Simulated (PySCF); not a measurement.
C4H9NOSi2 (SMILES [H]/N=C\C(C=O)=C/[SiH2][SiH3])

The calculation's input:

```
{"job": {"kind": "nmr", "xc": "PBE0", "basis": "pcSseg-1"}, "charge": 0, "multiplicity": 1}
N     -1.748620     1.908754    -0.820454
C     -0.962592     0.965012    -0.561537
C     -1.223560    -0.302259     0.138679
C     -2.582380    -0.592576     0.621663
O     -3.540313     0.137032     0.558892
C     -0.240332    -1.197039     0.361988
Si     1.586283    -1.027840    -0.084101
Si     2.516932     0.747886     1.088068
H     -2.708135     1.767981    -0.503396
H      0.069907     1.088161    -0.893584
H     -2.671864    -1.599846     1.080621
H     -0.521149    -2.093230     0.905878
H      1.665786    -0.901758    -1.544468
H      2.154573    -2.344022     0.238276
H      1.523141     1.412558     1.934266
H      3.064193     1.744258     0.166127
H      3.611132     0.298957     1.952634
```

Launched as:

```sh
OMP_NUM_THREADS=1 python probes_run.py task.json out
```

Geometry: GFN2-xTB.

Level of theory: PySCF 2.14.0, PBE0/pcSseg-1, SCF density, gas phase, non-relativistic.

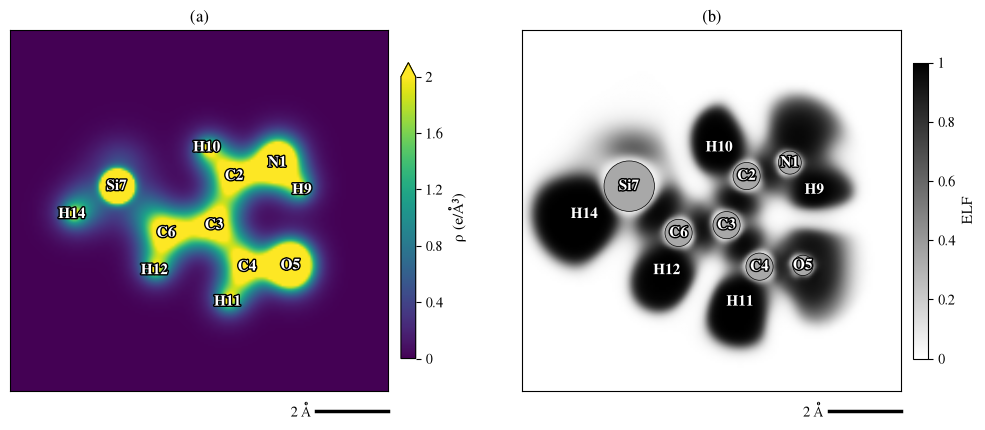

Figure 1. (a) total electron density; (b) electron localisation function on the plane of atoms C2, N1 and H9. Grey discs cover the atomic cores in the ELF map.

> Read the bonding off the picture.

The section cuts through N, C, O, Si and H sites. C–O (1.21 Å): ρ at the midpoint is about 3.3 e/Å³; the ELF peaks at about 0.85 between the atoms: a multiple bond. C–N (1.26 Å): the density is about 2.9 e/Å³ at the midpoint; the ELF peaks at about 0.90 between the atoms: a multiple bond. C–C (1.35 Å): ρ at the midpoint is about 2.2 e/Å³; the ELF peaks at about 0.95 between the atoms; localised, covalent bonding. C–Si (1.89 Å): ρ is about 0.91 e/Å³ halfway; the ELF peaks at about 0.95 between the atoms, as expected for localised, covalent bonding. N–H (1.02 Å): the density is about 2.9 e/Å³ at the midpoint; the ELF climbs to about 1 towards the hydrogen, as it does in any bond to H; a covalent bond by its length. The ELF also peaks beside O5 and N1, away from the bonds: lone-pair regions.

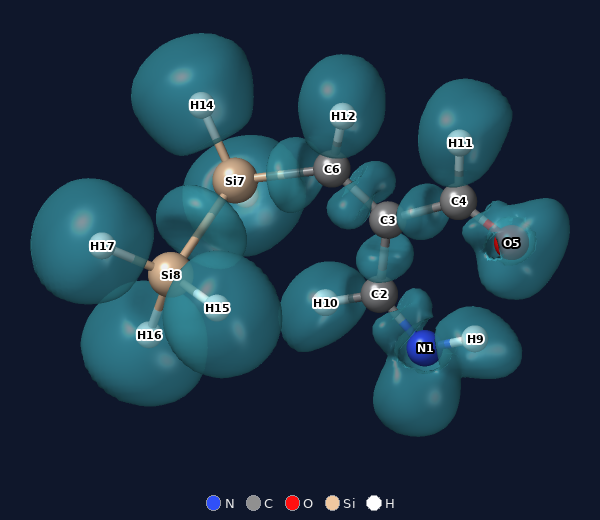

Figure 2. Isosurface of the electron localisation function at 0.75 (cyan), seen across its widest extent. Only the valence region is drawn (cores and ρ < 0.01 e/Å³ removed).

> What do the ELF domains correspond to?

The surface consists of three regions between bonded C–C atoms (shared pairs), one region between bonded C–Si atoms (shared pairs), one region between bonded Si–Si atoms (shared pairs), eight regions around hydrogen nuclei, one region on O in which the atom's valence shell and bonds are merged and one joined region spread over several atoms (H, N), in which their bonds and any lone pairs are merged.

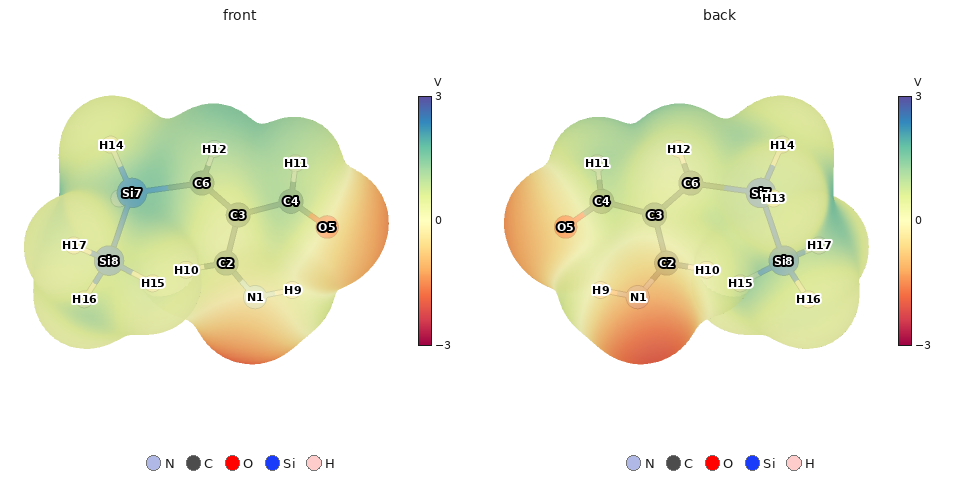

Figure 3. The molecular electrostatic potential painted on the density surface at 0.002 e/bohr³, seen from the front and from behind; the colour scale runs from red (negative) to blue (positive).

> Where is the surface potential most negative and most positive?

The most negative region (about −2.0 V, or −46 kcal/mol for a unit charge) lies over N1, the most positive (about +1.6 V, or +37 kcal/mol for a unit charge) over Si7 and Si8. N1 is a likely acceptor of a hydrogen bond.

Timing: the PBE0/pcSseg-1 NMR shielding run behind this (17 atoms in its input) needed 83 s (wall time) on one thread of Arm Neoverse N1, with a peak memory of 0.91 GiB. The host was shared with other jobs, which can slow a run.
